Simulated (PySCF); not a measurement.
**C$_{4}$H$_{14}$OSi$_{3}$ (SMILES C[C@H]([SiH2]C=O)[SiH2]C[SiH3]): density, localisation and related maps**

```tsv
atom	x (Å)	y (Å)	z (Å)
C	-0.7323	-1.3862	1.6015
C	-1.1347	-0.1248	0.8344
Si	-1.7164	-0.5566	-0.9142
C	-1.8816	1.0977	-1.8654
O	-1.2637	2.0893	-1.5670
Si	0.2381	1.2227	0.9237
C	1.5886	1.0093	-0.3942
Si	2.5929	-0.5982	-0.3695
H	-0.4757	-1.1439	2.6310
H	0.1315	-1.8604	1.1418
H	-1.5455	-2.1112	1.6192
H	-1.9927	0.3114	1.3591
H	-3.0344	-1.2067	-0.9631
H	-0.7657	-1.3660	-1.6841
H	-2.5608	1.1374	-2.7436
H	0.8649	1.0563	2.2511
H	-0.3566	2.5601	0.9075
H	1.1479	1.1386	-1.3817
H	2.2801	1.8425	-0.2682
H	3.7463	-0.4773	-1.2688
H	1.7775	-1.7290	-0.8316
H	3.0819	-0.8856	0.9817
```

Geometry: GFN2-xTB.

Theory: PySCF 2.14.0, PBE0/pcSseg-1, SCF density, gas phase, non-relativistic.

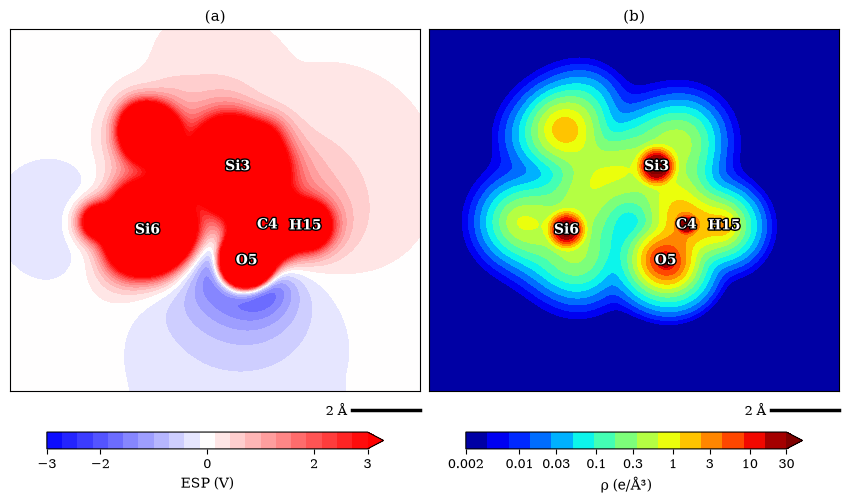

Figure 1. (a) molecular electrostatic potential; (b) total electron density on the plane of atoms Si3, C4 and O5.

### What does the map show?

The plane passes through Si, C, O and H nuclei.
C–O (1.21 Å): ρ at the midpoint is about 3.3 e/Å³.
C–Si (1.92 Å): the density is about 0.93 e/Å³ at the midpoint.
C–H (1.11 Å): ρ is about 2 e/Å³ halfway.
In this plane, outside the dense part of the molecule, the potential is most negative (−1.8 V) near O5.

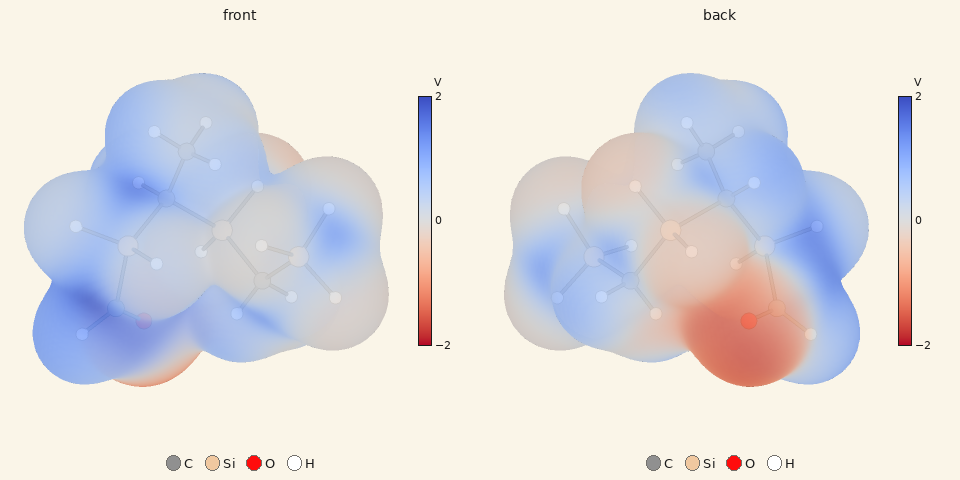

Figure 2. The electrostatic potential painted on the density surface at 0.002 e/bohr³, seen from the front and from behind; the colour scale runs from red (negative) to blue (positive).

### Where is the surface potential most negative and most positive?

The most negative region (about −1.4 V) lies over O5, the most positive (about +1.5 V) over Si3. O5 is a likely acceptor of a hydrogen bond.

### How polar is the molecule by this calculation?

Its dipole moment is 2.00 D.

The PBE0/pcSseg-1 NMR shielding run behind this (22 atoms in its input) took 1.9 min on one thread of Arm Neoverse N1, with a peak memory of 1.1 GiB. The host was shared with other jobs, which can slow a run.
